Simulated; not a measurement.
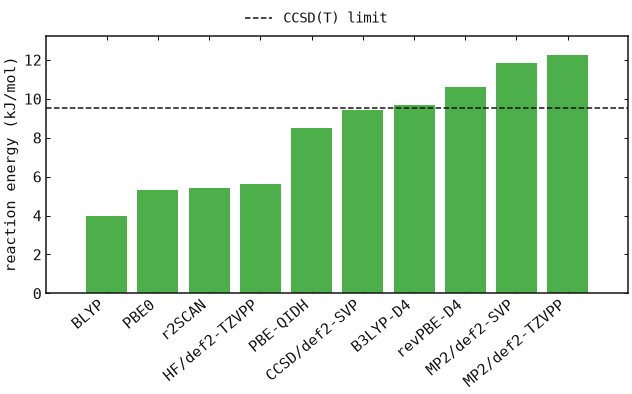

Electronic reaction energy of HfCl₂F₂ ([F][Hf]([F])([Cl])[Cl]) + C₃H₈Cl₃NZr (CC(C)[NH][Zr]([Cl])([Cl])[Cl]) → C₃H₈Cl₂FHfN (CC(C)[NH][Hf]([F])([Cl])[Cl]) + ZrCl₃F ([F][Zr]([Cl])([Cl])[Cl]) (SMILES in brackets) at several levels (functionals in def2-TZVPP unless a basis is named), isolated molecules at PBE0-D4 triple-zeta geometries, minima by their frequencies, no zero-point or thermal terms. The line is frozen-core CCSD(T) at the basis limit (MP2 extrapolated from triple and quadruple zeta, plus CCSD(T) less MP2 in a smaller set). PBE-QIDH holds a correlation term that converges slowly with the basis, so part of the distance to the limit is basis error. No dispersion term is added to BLYP, PBE0, r2SCAN and PBE-QIDH. The distance of CCSD/def2-SVP, MP2/def2-SVP and MP2/def2-TZVPP to the limit includes basis error. Core potentials past Kr.

Which level comes closest to the line (CCSD(T) limit), and which misses most?

Answer. Closest CCSD/def2-SVP (9.4 kJ/mol) and B3LYP-D4 (9.7 kJ/mol), against 9.5 kJ/mol; farthest BLYP (4.0 kJ/mol).

Give the values.

Answer.
```csv
level,kJ/mol,less CCSD(T) limit
BLYP,4.0,−5.5
PBE0,5.3,−4.2
r2SCAN,5.4,−4.1
HF/def2-TZVPP,5.6,−3.9
PBE-QIDH,8.5,−1.0
CCSD/def2-SVP,9.4,−0.1
B3LYP-D4,9.7,0.1
revPBE-D4,10.6,1.1
MP2/def2-SVP,11.8,2.3
MP2/def2-TZVPP,12.3,2.7
CCSD(T) limit,9.5,0.0
```

Known limits of this run: outer-core shells are correlated without core-valence functions, which makes the correlated values less sure; spin-orbit coupling is left out, and with Hf it can shift these values; one conformer of each flexible molecule.
